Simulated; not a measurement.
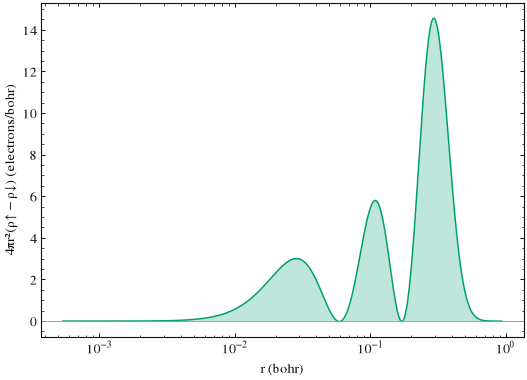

System: the neptunium ion Np⁶⁰⁺, configuration [Ar] 3d10 4s2 4p3 (high spin). Level of theory: scalar-relativistic Kohn-Sham, LDA (Slater exchange, Perdew-Wang correlation), spin-polarised, spherical densities, finite nucleus. Computed with the in-house radial solver.

The plot shows the radial spin density.

Q: What does the plot show?

Answer: The curve integrates to 3 unpaired electrons, held by 4p (+3). Its largest value, 14.6 electrons/bohr, lies near r = 0.29 bohr. Regions of the opposite sign are negligible.

Run time: the run behind this took 0.18 s of wall time on one thread (processor not recorded).
